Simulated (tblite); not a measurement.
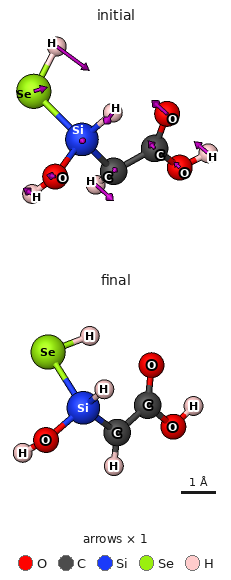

The structure of C2H5O3SeSi (multiplicity 2) before (top) and after (bottom) a relaxation, at one scale. The purple arrows give the displacements, at their true length.

Style: ball-and-stick. Shown at a tilt.

Method: GFN2-xTB geometry optimisation, gas phase in tblite 0.8.0. 

Summarise the run.

Over 99 geometry steps the energy falls by 110.7 kJ/mol. An H atom moves most after the best rigid fit: 1.26 Å. Largest moves by element: H 1.26 Å, O 0.87 Å, Se 0.45 Å, C 0.37 Å, Si 0.25 Å. Some distances before and after: H–Se 1.553 → 1.432 Å, O–Si 1.726 → 1.616 Å, Se–Si 2.278 → 2.340 Å, C–O 1.410 → 1.348 Å. Among the angles between lasting bonds that change: Si–Se–H 110.7° → 91.0°, C–Si–Se 112.1° → 99.4°, C–O–H 121.1° → 109.6°. Among other motions, groups turn about Se–Si by about 35°.

The GFN2-xTB geometry optimisation behind this (12 atoms in its input) needed 0.57 s of wall time on one thread of Arm Neoverse V2, with a peak memory of 0.18 GiB. The host was shared with other jobs.
